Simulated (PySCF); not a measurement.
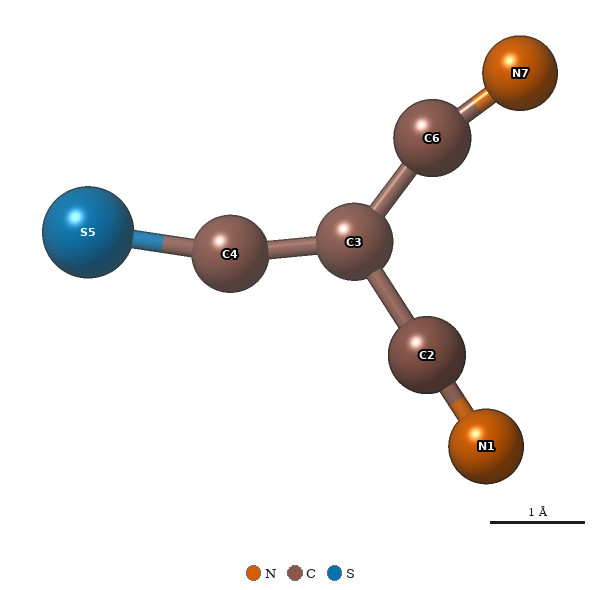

The structure as given in the input (ball-and-stick view, seen at a tilt; atoms are numbered from 1 in the order of the input). Bond lengths as drawn: C–C 1.33 to 1.45 Å, C–N 1.16 to 1.17 Å and C–S 1.54 Å.

# Excited-state calculation, with input and output: C4N2S

C4N2S (dicyanothioketene), SMILES N#CC(=C=S)C#N, computed with TDA PBE0/def2-SVPD, vertical, gas phase, core orbitals frozen in the response (PySCF 2.14.0).

The geometry comes from this level: GFN2-xTB, MD frame at 2599.5 fs, 600 K.

### What the program printed
```
coarse grid: 8096 points
cycle   1  E = -659.0749192920  dE =  1.257e+00  |g| = 6.213e-01  |ddm| = 4.536e+00
cycle   2  E = -658.3402489575  dE =  7.347e-01  |g| = 1.841e+00  |ddm| = 3.678e+00
cycle   3  E = -659.1806932447  dE = -8.404e-01  |g| = 7.879e-02  |ddm| = 2.890e+00
cycle   4  E = -659.1790184617  dE =  1.675e-03  |g| = 1.087e-01  |ddm| = 2.755e-01
cycle   5  E = -659.1824937478  dE = -3.475e-03  |g| = 1.305e-02  |ddm| = 1.693e-01
cycle   6  E = -659.1825207616  dE = -2.701e-05  |g| = 6.895e-03  |ddm| = 2.533e-02
cycle   7  E = -659.1825343016  dE = -1.354e-05  |g| = 1.506e-03  |ddm| = 1.402e-02
cycle   8  E = -659.1825347766  dE = -4.750e-07  |g| = 7.441e-04  |ddm| = 3.542e-03
final grid: 78568 points
cycle   9  E = -659.2508542490  dE =  1.525e-06  |g| = 7.745e-03  |ddm| = 5.287e-02
cycle  10  E = -659.2507818271  dE =  7.242e-05  |g| = 1.707e-02  |ddm| = 3.816e-02
cycle  11  E = -659.2508711415  dE = -8.931e-05  |g| = 2.352e-03  |ddm| = 2.725e-02
cycle  12  E = -659.2508724059  dE = -1.264e-06  |g| = 5.788e-04  |ddm| = 3.516e-03
cycle  13  E = -659.2508724771  dE = -7.124e-08  |g| = 1.705e-04  |ddm| = 7.878e-04
cycle  14  E = -659.2508724862  dE = -9.131e-09  |g| = 3.516e-05  |ddm| = 3.742e-04
cycle  15  E = -659.2508724865  dE = -2.701e-10  |g| = 9.066e-06  |ddm| = 6.517e-05
```

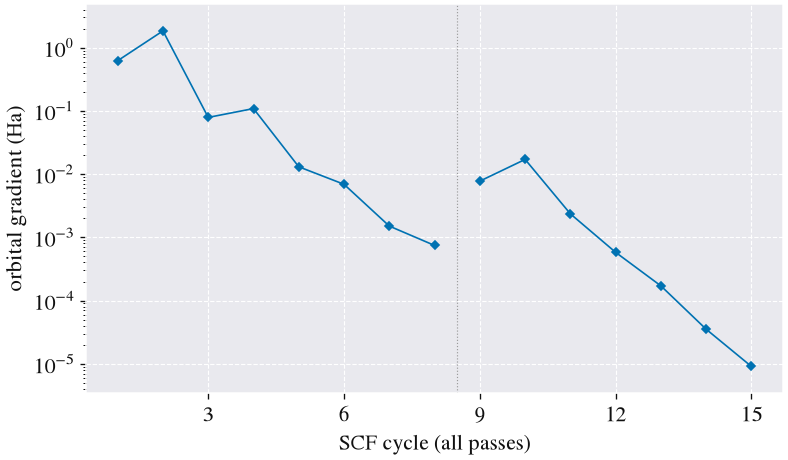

Convergence of the self-consistent field: orbital gradient against the SCF cycle. The dotted line marks the change from a coarse to the final integration grid. The first 8 cycles use a coarse grid, the final grid takes over at cycle 9, and the field converges after 15 cycles in all.

```
converged SCF energy = -659.2508724865

Static polarisability (au): isotropic 81.295, principal 44.853 71.762 127.270

Singlet excitations
state   eV       nm        f      main configurations
  1   2.1526    576.0   0.00001   H->L 0.99
  2   4.7050    263.5   0.00936   H-1->L 0.90
  3   4.9458    250.7   0.05700   H-2->L 0.45, H->L+1 0.20, H-5->L 0.17
  4   5.0676    244.7   0.08726   H-5->L 0.51, H->L+1 0.23, H-4->L 0.13
```

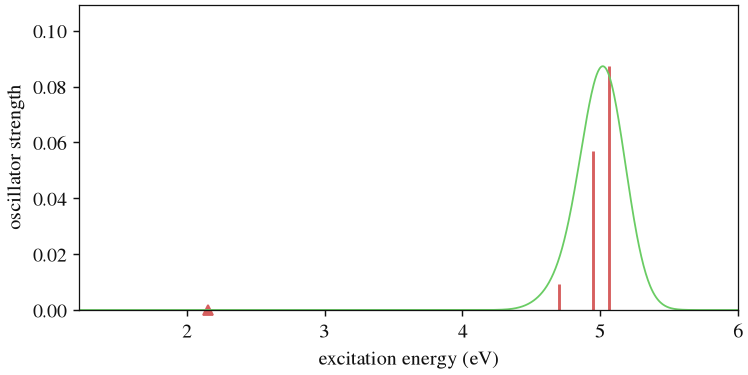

Computed excitations as sticks (degenerate states added up, dark ones marked on the axis), with a Gaussian envelope of 0.35 eV full width at half maximum, scaled to the tallest. Of the 4 states the lowest lies at 2.15 eV (f = 0.000); the strongest line is at 5.07 eV, or 245 nm (f = 0.087).

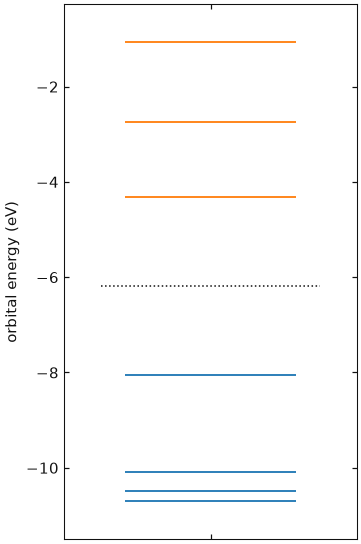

Orbital energies near the frontier; the dotted line parts filled from empty levels, and levels within 0.02 eV of each other stand side by side. Highest filled −8.06 eV, lowest empty −4.32 eV, 3.74 eV apart.

This output came from the following input.

### Input
```
{"job": {"kind": "uv", "xc": "PBE0", "basis": "def2-SVPD", "nstates": 4, "ntriplets": 0, "tda": true}, "charge": 0, "multiplicity": 1}
N      1.345479    -4.466872     2.031068
C      2.301926    -3.852072     1.788520
C      3.540872    -3.214095     1.375286
C      3.449752    -2.291447     0.423193
S      3.707376    -1.167044    -0.590188
C      4.546293    -3.527200     2.281890
N      5.154641    -3.996406     3.163409
```

The first line tells a small driver script what to run in PySCF; the rest is the geometry in Å.

Command:
```bash
OMP_NUM_THREADS=1 python <driver script> task.json out
```

### Summary

| quantity | value |
| --- | --- |
| outcome | converged |
| total energy | −659.250872 hartree |
| HOMO | −8.06 eV |
| LUMO | −4.32 eV |
| dipole moment | 5.78 D |
| mean polarisability | 81.29 a.u. |
| lowest excitation | 2.15 eV |
| hardware | 1 CPU thread, shared host |
| wall time | 8 s |
| peak memory | 0.66 GiB |

Hardware: one thread of Arm Neoverse V1. The machine was shared with other jobs.
